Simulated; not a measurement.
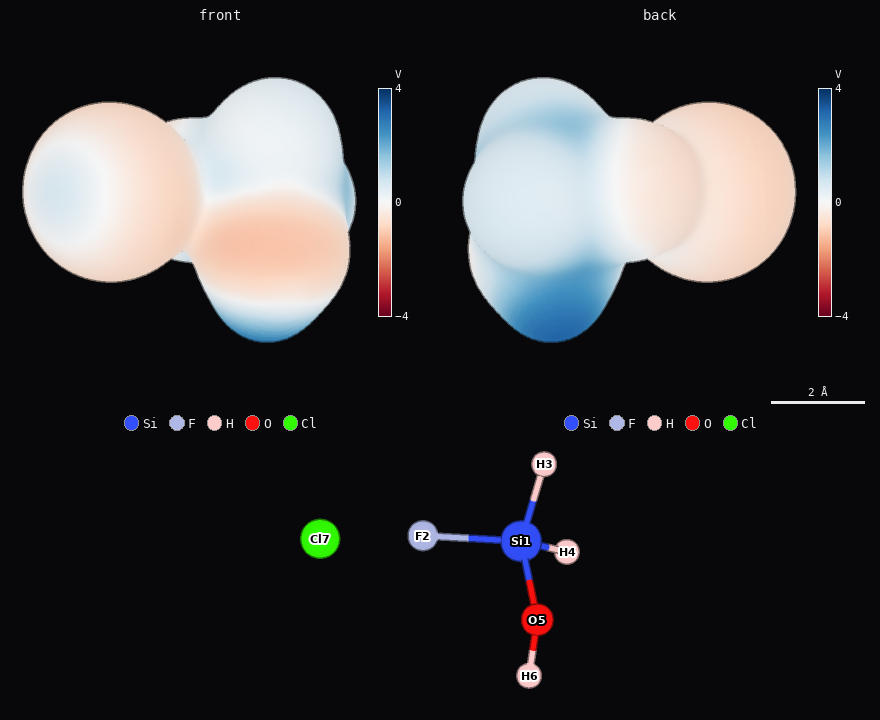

FH₃OSi···Cl (doublet). The electrostatic potential painted on the density surface at 0.002 e/bohr³, seen from the front and from behind; the colour scale runs from red (negative) to blue (positive). The bare structure is drawn below in the same view.

These are results of UKS PBE-D4/6-31G*, not measurements.

```yaml
atoms:
  - { symbol: Si, position_ang: [-0.0082, 0.0459, 0.0671] }
  - { symbol: F, position_ang: [-0.3423, 0.7824, 1.4982] }
  - { symbol: H, position_ang: [1.4647, -0.0497, -0.1083] }
  - { symbol: H, position_ang: [-0.6850, 0.9269, -0.9408] }
  - { symbol: O, position_ang: [-0.5762, -1.5096, 0.0335] }
  - { symbol: H, position_ang: [-1.5456, -1.6178, 0.0690] }
  - { symbol: Cl, position_ang: [0.3446, -0.5942, 3.5425] }
```

Question: Which sites attract a positive test charge, and which a negative one?

Answer: A positive charge is drawn to the negative regions and a negative charge to the positive ones. The most negative region (about −1.1 V) lies over O5, the most positive (about +3.0 V) over H6. O5 is a likely acceptor of a hydrogen bond.

The PBE-D4/6-31G* relaxation behind this (7 atoms in its input) took 53 s of wall time on 2 threads of Arm Neoverse V1, with a peak memory of 0.19 GiB. The command was `dft run input.yaml --threads 2 --pin off --max-ram 3072MiB --backend cpu --events-out ev --progress --plain --runs-dir out`. The host was shared, so the time is rough. The program was a development build.
